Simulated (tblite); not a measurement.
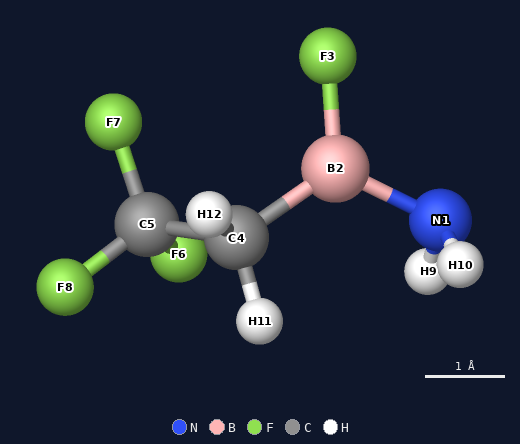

**Figure 1.** The structure as given in the input (ball-and-stick view, seen on its broad side; atoms are numbered from 1 in the order of the input). Bond lengths as drawn: B–C 1.59 Å, B–F 1.44 Å, B–N 1.53 Å, C–C 1.52 Å, C–F 1.37 to 1.39 Å, C–H 1.11 to 1.12 Å and H–N 1.04 Å.

C2H4BF4N: geometry relaxation

C2H4BF4N, SMILES NB(F)CC(F)(F)F, computed with GFN2-xTB geometry optimisation, gas phase (tblite 0.8.0).

It belongs to a series of runs on one base structure; here: H on B replaced by CH2CF3.

**Input**
```
{"job": {"kind": "relax", "xc": "GFN2-xTB", "basis": "xTB"}, "charge": 0, "multiplicity": 1}
N      2.181500     0.420000    -0.208600
B      0.818300     0.592100     0.466200
F      0.567600     1.772000     1.258000
C     -0.293000    -0.544700     0.346500
C     -1.562000    -0.048700    -0.326600
F     -1.274000     0.401300    -1.613300
F     -2.128800     0.986300     0.391600
F     -2.466600    -1.077800    -0.420300
H      1.993900     0.285600    -1.226100
H      2.591600    -0.464000     0.154500
H      0.118800    -1.407500    -0.224900
H     -0.546200    -0.915500     1.377000
```

The first line tells a small driver script what to run in tblite; the rest is the geometry in Å.

Hardware: 1 CPU thread, shared host.

Launch command:
```bash
OMP_NUM_THREADS=1 python <driver script> task.json out
```

**Output**
```
step      E/eV     max force
  0    -801.19287    3.569
  1    -801.61690    2.036
  2    -801.74827    2.229
  3    -801.79034    0.524
  4    -801.80073    0.344
  5    -801.80789    0.222
  6    -801.81218    0.238
  7    -801.81986    0.246
  8    -801.82545    0.252
  9    -801.83147    0.248
 10    -801.83808    0.221
 11    -801.84571    0.223
 12    -801.85102    0.193
 13    -801.85332    0.102
 14    -801.85444    0.082
 15    -801.85555    0.081
 16    -801.85663    0.109
 17    -801.85753    0.085
 18    -801.85824    0.058
 19    -801.85896    0.065
 20    -801.85965    0.067
 21    -801.86010    0.054
 22    -801.86030    0.035
 23    -801.86041    0.036
 24    -801.86053    0.029
 25    -801.86063    0.026
 26    -801.86069    0.021
 27    -801.86072    0.018
 28    -801.86076    0.020
 29    -801.86082    0.030
 30    -801.86090    0.032
 31    -801.86098    0.023
 32    -801.86106    0.027
 33    -801.86115    0.028
 34    -801.86127    0.039
 35    -801.86145    0.048
 36    -801.86161    0.045
 37    -801.86175    0.036
 38    -801.86190    0.044
 39    -801.86214    0.058
 40    -801.86264    0.088
 41    -801.86380    0.145
 42    -801.86484    0.293
 43    -801.86817    0.249
 44    -801.87582    0.294
 45    -801.87879    1.033
 46    -801.89795    0.539
 47    -801.90504    0.630
 48    -801.90902    0.902
 49    -801.91930    0.670
 50    -801.95290    0.533
 51    -802.01830    0.986
 52    -802.02000    1.940
 53    -802.11615    0.924
 54    -802.18686    0.731
 55    -802.26900    1.661
 56    -802.29053    2.055
 57    -802.44690    1.455
 58    -802.46338    3.020
 59    -802.55030    0.732
 60    -802.60486    0.634
 61    -802.65676    1.173
 62    -802.70138    0.701
 63    -802.74807    0.699
 64    -802.77981    0.864
 65    -802.79933    1.117
 66    -802.82557    0.288
 67    -802.83384    0.235
 68    -802.83794    0.133
 69    -802.83975    0.134
 70    -802.84129    0.098
 71    -802.84209    0.079
 72    -802.84262    0.073
 73    -802.84301    0.049
 74    -802.84334    0.050
 75    -802.84356    0.043
 76    -802.84377    0.046
 77    -802.84411    0.071
 78    -802.84469    0.091
 79    -802.84550    0.096
 80    -802.84629    0.077
 81    -802.84698    0.072
 82    -802.84772    0.109
 83    -802.84877    0.146
 84    -802.85036    0.176
 85    -802.85238    0.179
 86    -802.85465    0.151
 87    -802.85702    0.178
 88    -802.85917    0.125
 89    -802.85722    0.367
 90    -802.86322    0.125
 91    -802.86534    0.125
 92    -802.86754    0.480
 93    -802.87248    0.194
 94    -802.87443    0.191
 95    -802.87155    0.609
 96    -802.87955    0.200
 97    -802.88147    0.129
 98    -802.88562    0.205
 99    -802.88775    0.105
100    -802.89005    0.093
101    -802.89121    0.080
102    -802.89208    0.076
103    -802.89253    0.079
104    -802.89300    0.064
105    -802.89342    0.061
106    -802.89366    0.056
107    -802.89386    0.058
108    -802.89414    0.059
109    -802.89448    0.051
110    -802.89471    0.044
111    -802.89514    0.056
112    -802.89573    0.062
113    -802.89661    0.108
114    -802.89799    0.166
115    -802.89301    0.404
116    -802.89981    0.345
117    -802.90109    0.122
118    -802.90328    0.152
119    -802.90458    0.174
120    -802.90643    0.154
121    -802.90742    0.098
122    -802.90897    0.164
123    -802.91109    0.172
124    -802.91260    0.086
125    -802.91170    0.158
126    -802.91357    0.081
127    -802.91379    0.068
128    -802.91401    0.045
129    -802.91422    0.029
130    -802.91431    0.035
131    -802.91442    0.028
132    -802.91452    0.029
133    -802.91463    0.034
134    -802.91482    0.048
135    -802.91501    0.043
136    -802.91518    0.039
137    -802.91528    0.034
138    -802.91536    0.040
139    -802.91544    0.032
140    -802.91552    0.027
141    -802.91561    0.029
142    -802.91573    0.041
143    -802.91592    0.051
144    -802.91617    0.057
145    -802.91643    0.046
146    -802.91653    0.076
147    -802.91675    0.039
148    -802.91686    0.033
149    -802.91713    0.036
150    -802.91723    0.034
151    -802.91733    0.023
152    -802.91738    0.028
153    -802.91740    0.019
154    -802.91742    0.010
155    -802.91743    0.006
```

**Trajectory as extended XYZ (Å, eV, eV/Å), 9 of the 156 frames kept, from step=0 to step=155**
```
12
Properties=species:S:1:pos:R:3:forces:R:3 step=0 energy=-801.19287
N     2.1815    0.4200   -0.2086   -1.9360  -0.5300   0.4430
B     0.8183    0.5921    0.4662    1.4180   2.4620   0.8920
F     0.5676    1.7720    1.2580    0.6290  -2.9150  -1.9600
C    -0.2930   -0.5447    0.3465    0.1040  -0.4080   0.5540
C    -1.5620   -0.0487   -0.3266   -0.0160   0.1500   0.0670
F    -1.2740    0.4013   -1.6133   -0.7770  -0.4980   1.5830
F    -2.1288    0.9863    0.3916    0.3650  -1.3600  -1.2780
F    -2.4666   -1.0778   -0.4203    0.5140   1.3620  -0.1780
H     1.9939    0.2856   -1.2261    0.4310   0.0790   1.0040
H     2.5916   -0.4640    0.1545   -0.1970   0.8610  -0.5240
H     0.1188   -1.4075   -0.2249   -0.5160   0.4890   0.2660
H    -0.5462   -0.9155    1.3770   -0.0190   0.3090  -0.8680
12
Properties=species:S:1:pos:R:3:forces:R:3 step=19 energy=-801.85896
N     2.1416    0.4124   -0.1942    0.0310   0.0160  -0.0150
B     0.8617    0.5364    0.4469   -0.0320   0.0050   0.0080
F     0.6143    1.6168    1.1544    0.0090  -0.0250  -0.0050
C    -0.3256   -0.5706    0.3830    0.0630  -0.0110   0.0020
C    -1.5675   -0.0521   -0.3049    0.0390  -0.0450   0.0250
F    -1.3090    0.3859   -1.5527   -0.0140   0.0140   0.0450
F    -2.1625    0.9537    0.3442    0.0300  -0.0200  -0.0420
F    -2.4990   -1.0154   -0.4429   -0.0390   0.0230  -0.0100
H     2.1368    0.4016   -1.2029   -0.0360   0.0300  -0.0280
H     2.7459   -0.3341    0.1121   -0.0130  -0.0120   0.0470
H    -0.0172   -1.4640   -0.1611   -0.0210  -0.0180   0.0030
H    -0.6182   -0.8713    1.3919   -0.0160   0.0440  -0.0280
12
Properties=species:S:1:pos:R:3:forces:R:3 step=39 energy=-801.86214
N     2.1239    0.4289   -0.2133    0.0100   0.0230   0.0280
B     0.8545    0.5220    0.4504   -0.0340  -0.0010   0.0470
F     0.6018    1.5861    1.1808    0.0150   0.0070  -0.0150
C    -0.3249   -0.5943    0.4009   -0.0110   0.0120   0.0000
C    -1.5467   -0.0561   -0.3081    0.0050  -0.0100  -0.0060
F    -1.2582    0.3638   -1.5557   -0.0250  -0.0120   0.0020
F    -2.1205    0.9761    0.3189    0.0320  -0.0150  -0.0090
F    -2.5095   -0.9874   -0.4474    0.0140  -0.0040  -0.0160
H     2.1159    0.4477   -1.2213   -0.0140   0.0210  -0.0130
H     2.7307   -0.3196    0.0823    0.0170  -0.0460  -0.0210
H    -0.0250   -1.5022   -0.1238   -0.0200   0.0130   0.0100
H    -0.6407   -0.8656    1.4103    0.0110   0.0120  -0.0070
12
Properties=species:S:1:pos:R:3:forces:R:3 step=58 energy=-802.46338
N     1.7259    0.3683   -0.3901    1.8710   2.1370  -1.0260
B     0.8215    0.3389    0.6111   -0.8970  -0.2490   0.7260
F     0.6951    1.4370    1.3573    0.0600   0.0630   0.1540
C    -0.3864   -0.7085    0.6645    0.0310  -0.2420   0.1490
C    -1.2701   -0.1381   -0.4163    0.0350  -0.8000   0.1510
F    -0.7607   -0.2512   -1.6451    0.4910   0.1510  -0.4780
F    -1.5116    1.1440   -0.2021   -0.5130   0.5210  -0.1800
F    -2.4338   -0.7892   -0.5186   -0.6750   0.0320   0.2420
H     2.1288    1.3292   -0.5695   -0.2500  -1.5940   0.2850
H     2.1648   -0.3259   -0.9586   -0.2850  -0.2140  -0.1340
H    -0.2145   -1.7655    0.4567    0.1770   0.1800  -0.0750
H    -0.9577   -0.6396    1.5846   -0.0450   0.0160   0.1880
12
Properties=species:S:1:pos:R:3:forces:R:3 step=78 energy=-802.84469
N     1.9414    0.3364   -0.2802   -0.0680  -0.0360  -0.0130
B     0.8268    0.4907    0.5166    0.0360  -0.0180   0.0300
F     0.7499    1.5677    1.2939    0.0240   0.0290   0.0410
C    -0.3857   -0.5644    0.5549   -0.0460   0.0130   0.0040
C    -1.4637   -0.1608   -0.4214    0.0020   0.0050  -0.0080
F    -1.0197   -0.1549   -1.6952   -0.0200  -0.0160   0.0350
F    -1.9575    1.0640   -0.1920   -0.0150  -0.0880  -0.0170
F    -2.5142   -1.0035   -0.4027    0.0080   0.0500  -0.0270
H     2.6750    1.0234   -0.3088    0.0280   0.0120  -0.0040
H     2.0754   -0.4258   -0.9200    0.0180   0.0120  -0.0150
H    -0.0781   -1.5744    0.2865    0.0200   0.0060  -0.0090
H    -0.8483   -0.5991    1.5424    0.0130   0.0320  -0.0160
12
Properties=species:S:1:pos:R:3:forces:R:3 step=97 energy=-802.88147
N     1.7685    0.4468   -0.3971   -0.0070   0.1110   0.0650
B     0.8601    0.4477    0.6418    0.0660  -0.0040   0.0370
F     1.0822    1.2566    1.6788   -0.0350  -0.0080  -0.0560
C    -0.4311   -0.5148    0.6705    0.0050  -0.0720   0.0100
C    -1.3556   -0.2319   -0.4861    0.0030  -0.0310   0.0000
F    -0.7474   -0.3834   -1.6806   -0.0050   0.0030  -0.0190
F    -1.8396    1.0186   -0.4677   -0.0040  -0.0060  -0.0340
F    -2.4263   -1.0465   -0.5225    0.0370   0.0140   0.0400
H     2.5347    1.1014   -0.4362   -0.0350  -0.1130   0.0290
H     1.6979   -0.1392   -1.2096   -0.0260   0.0400  -0.0390
H    -0.1274   -1.5619    0.5977   -0.0680   0.0390  -0.0070
H    -1.0147   -0.3940    1.5848    0.0690   0.0260  -0.0270
12
Properties=species:S:1:pos:R:3:forces:R:3 step=116 energy=-802.89981
N     1.6666    0.5996   -0.4656   -0.0620   0.1320   0.3130
B     0.9149    0.3786    0.6704    0.0200  -0.0220  -0.1030
F     1.3772    0.8465    1.8278    0.0610   0.0300   0.1250
C    -0.4594   -0.4557    0.7203   -0.0660  -0.0020  -0.0050
C    -1.3042   -0.3248   -0.5200   -0.0360  -0.0220   0.0180
F    -0.6399   -0.6667   -1.6455   -0.0560  -0.0060   0.0280
F    -1.7472    0.9273   -0.7202    0.0450   0.0000  -0.0110
F    -2.4009   -1.1043   -0.4974    0.0540   0.0150   0.0300
H     2.5238    1.1260   -0.4407   -0.0040  -0.0120   0.0100
H     1.3846    0.3357   -1.3858   -0.0160  -0.1120  -0.2770
H    -0.2456   -1.5172    0.8565    0.0190  -0.0240  -0.0290
H    -1.0686   -0.1457    1.5740    0.0410   0.0220  -0.0990
12
Properties=species:S:1:pos:R:3:forces:R:3 step=136 energy=-802.91518
N     1.5482    0.7755   -0.4757    0.0010  -0.0150  -0.0200
B     0.9482    0.3182    0.6766   -0.0060   0.0250   0.0240
F     1.5652    0.5379    1.8411   -0.0010  -0.0100  -0.0340
C    -0.4513   -0.4665    0.7378    0.0030  -0.0080   0.0010
C    -1.2568   -0.3953   -0.5298   -0.0040   0.0070  -0.0130
F    -0.6354   -0.9714   -1.5795    0.0010  -0.0010   0.0240
F    -1.5188    0.8674   -0.9143   -0.0020   0.0060   0.0050
F    -2.4490   -1.0058   -0.4278    0.0030  -0.0100  -0.0030
H     2.4244    1.2703   -0.4561   -0.0090  -0.0100  -0.0030
H     1.1784    0.6568   -1.4030    0.0120   0.0160   0.0330
H    -0.2841   -1.5221    0.9601    0.0000  -0.0050   0.0010
H    -1.0679   -0.0657    1.5446    0.0010   0.0040  -0.0160
12
Properties=species:S:1:pos:R:3:forces:R:3 step=155 energy=-802.91743
N     1.5076    0.8414   -0.4759   -0.0050  -0.0020  -0.0030
B     0.9725    0.2802    0.6623    0.0020   0.0010  -0.0010
F     1.6952    0.3215    1.7846   -0.0030   0.0000  -0.0030
C    -0.4634   -0.4311    0.7547   -0.0010  -0.0010   0.0000
C    -1.2385   -0.4374   -0.5334   -0.0010   0.0000  -0.0010
F    -0.5935   -1.0730   -1.5310    0.0010   0.0010   0.0060
F    -1.4914    0.8021   -0.9969    0.0000  -0.0060   0.0000
F    -2.4333   -1.0418   -0.4228    0.0020   0.0040  -0.0030
H     2.4164    1.2732   -0.4751    0.0000   0.0020   0.0000
H     1.0565    0.8675   -1.3731    0.0020   0.0000   0.0050
H    -0.3461   -1.4683    1.0746   -0.0040   0.0000  -0.0030
H    -1.0809    0.0650    1.5059    0.0060   0.0000   0.0020
```

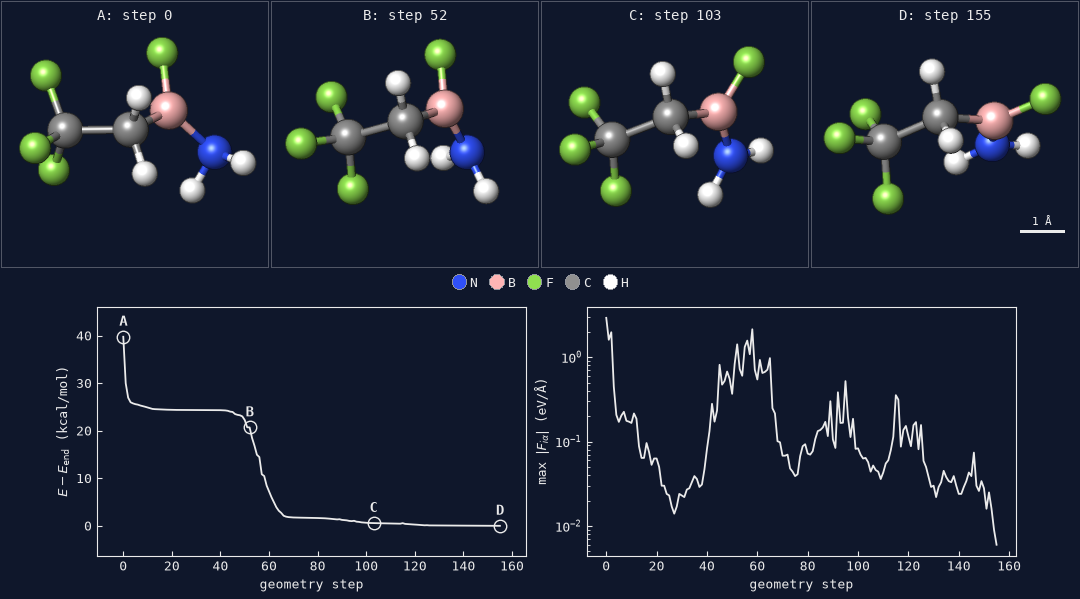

**Figure 2.** Frames of the relaxation (ball-and-stick view, seen at a tilt) above the curves, on which the letters mark them (steps are counted from 0).

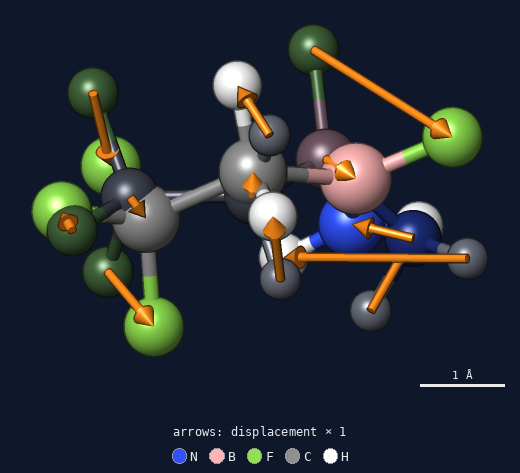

**Figure 3.** Start (faint) and end (solid) with the displacements as orange arrows, at true length (ball-and-stick view, seen at a tilt). The two geometries are laid on each other by the best rigid fit. Over 155 geometry steps the energy falls by 39.8 kcal/mol. The largest force component goes from 2.9 to 0.006 eV/Å. The largest move after the best rigid fit is that of H10, 2.63 Å. Largest moves by element: H 2.63 Å, F 2.45 Å, N 0.80 Å, B 0.62 Å, C 0.35 Å. Among the contacts that change: N1–B2 1.531 → 1.377 Å, B2–F3 1.443 → 1.335 Å, C5–F6 1.393 → 1.347 Å, N1–H9 1.043 → 1.006 Å. Among the angles that change: B2–N1–H10 107.0° → 125.0°, B2–N1–H9 106.5° → 121.7°, H9–N1–H10 107.6° → 113.3°. (Atoms are counted from 1 in the order of the input.)

**Results in brief**

```tsv
quantity	value
outcome	converged
total energy	−802.9174 eV
wall time	1.3 s
peak memory	0.18 GiB
```

Hardware used: one thread of Arm Neoverse N1. The machine was shared with other jobs.
